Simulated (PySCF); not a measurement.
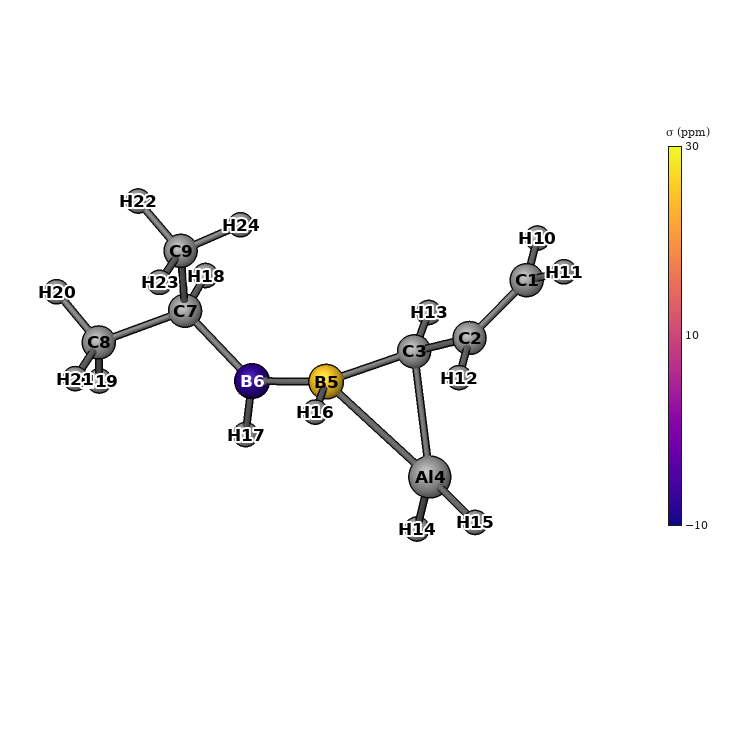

Atoms are coloured by their isotropic NMR shieldings (B only, the others grey). The computed structure is the end point of a GFN2-xTB optimisation. No frequency run is at hand to confirm it as a minimum. Properties computed with GIAO PBE0/pcSseg-1 NMR shielding, non-relativistic, gas phase (PySCF 2.14.0).

List the isotropic NMR shieldings of the B atoms.

```json
{"atom": "B5", "σ (ppm)": "25.4"}
{"atom": "B6", "σ (ppm)": "−7.7"}
```

The geometry is semi-empirical. Around Al, B such bond lengths and angles can be off by a tenth of an ångström or more and by several degrees, and values that hang on the shape move with them.

Run time: the PBE0/pcSseg-1 NMR shielding run behind this (24 atoms in its input) took 2.3 min of wall time on one thread of Arm Neoverse N1, with a peak memory of 1.1 GiB. The host was shared, so the time is rough.
